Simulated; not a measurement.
C2H5B3

Input

```
crystal:
  periodic: [false, false, false]
  atoms:
    - {symbol: B, position_ang: [0.124452, 0.672544, 0.815764]}
    - {symbol: B, position_ang: [0.664026, -0.823857, -0.116698]}
    - {symbol: C, position_ang: [0.684191, 0.641112, -0.632916]}
    - {symbol: C, position_ang: [-0.684193, -0.641109, 0.632917]}
    - {symbol: B, position_ang: [-0.788477, 0.151307, -0.699070]}
    - {symbol: H, position_ang: [0.264457, 1.429220, 1.733621]}
    - {symbol: H, position_ang: [1.411138, -1.750789, -0.247999]}
    - {symbol: H, position_ang: [1.340196, 1.255814, -1.239784]}
    - {symbol: H, position_ang: [-1.340196, -1.255808, 1.239791]}
    - {symbol: H, position_ang: [-1.675586, 0.321565, -1.485626]}
basis:
  gaussian: {orbitals: def2-TZVP, initial_orbitals: start.molden}
hamiltonian: {xc: pbe0, dispersion: d4}
scf: {omitted_lower_state_checks: [starts]}
output: {forces: true, orbitals: {seedname: orbitals}}
```

Launched as:

```sh
dft run in.yaml --threads 2 --pin off --events-out ev --progress --plain --max-ram 4352MiB
```

Geometry: PBE0-D4/def2-SVP.

The calculation used RKS PBE0-D4/def2-TZVP.

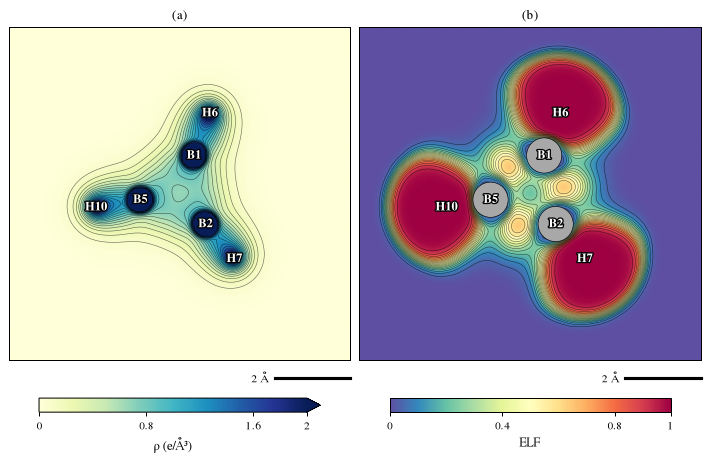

Figure 1. (a) total electron density; (b) electron localisation function on the plane of atoms B2, B1 and H6. Grey discs cover the atomic cores in the ELF map.

Question: Interpret the plot.

Answer: The plane passes through B and H nuclei.
B–B (1.84 Å): ρ is about 0.72 e/Å³ halfway; the ELF is about 0.50 at the midpoint.
B–H (1.20 Å): the density is about 1.2 e/Å³ at the midpoint; the ELF climbs to about 1 towards the hydrogen, as it does in any bond to H; a covalent bond by its length.

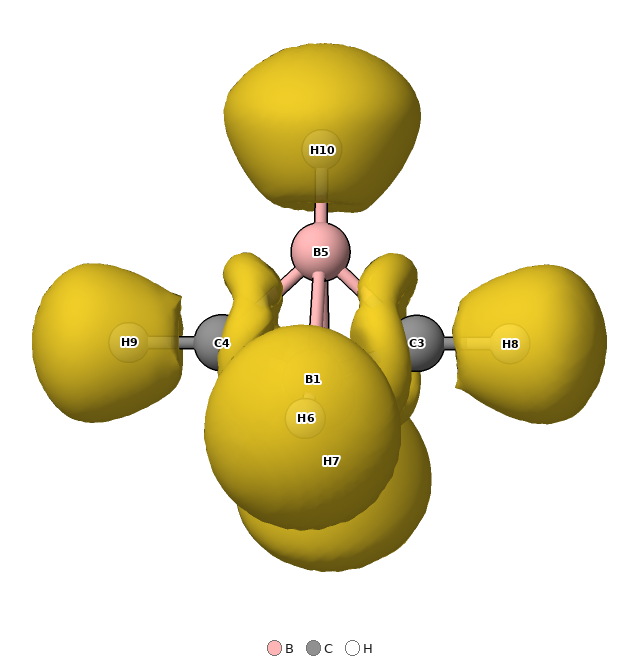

Figure 2. Isosurface of the ELF at 0.8 (yellow), seen at a tilt. Core shells and regions of very low density are left out.

Question: Where are the electrons localised?

Answer: At this value the surface marks out five regions around hydrogen nuclei and two regions on C in which the atom's valence shell and bonds are merged. Along the contacts the grid gives the following. C–B (1.55 Å): the ELF peaks at about 0.90 between the atoms (a shared electron pair).

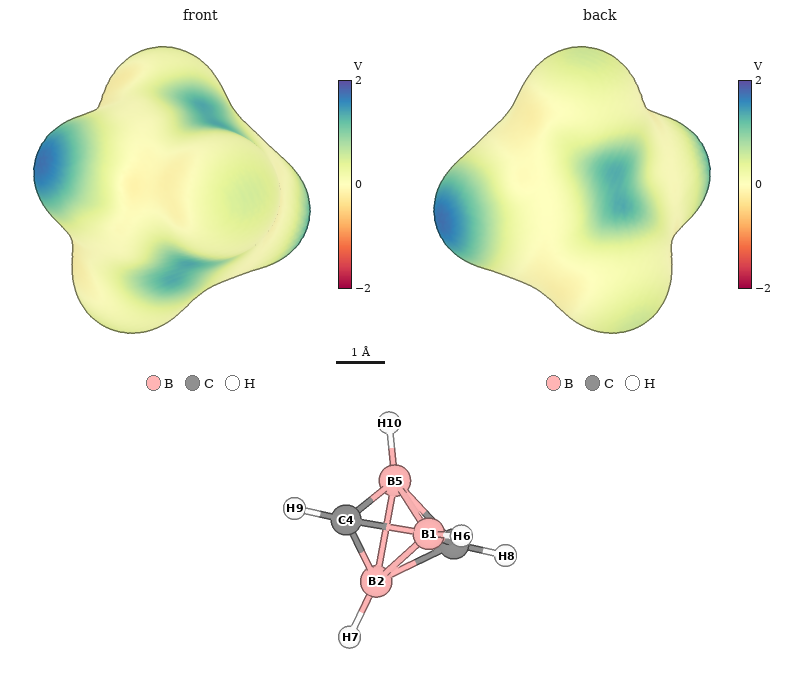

Figure 3. The electrostatic potential painted on the density surface at 0.004 e/bohr³, seen from the front and from behind; the colour scale runs from red (negative) to blue (positive). The bare structure is drawn below in the same view.

Question: Describe the electrostatic potential map.

Answer: The most negative region (about −0.2 V) lies over C4, the most positive (about +1.7 V) over H8 and H9.

The PBE0-D4/def2-TZVP single point behind this (10 atoms in its input) took 7 s of wall time on 2 threads of Arm Neoverse N1. The host was shared, so the time is rough. The program was a development build.
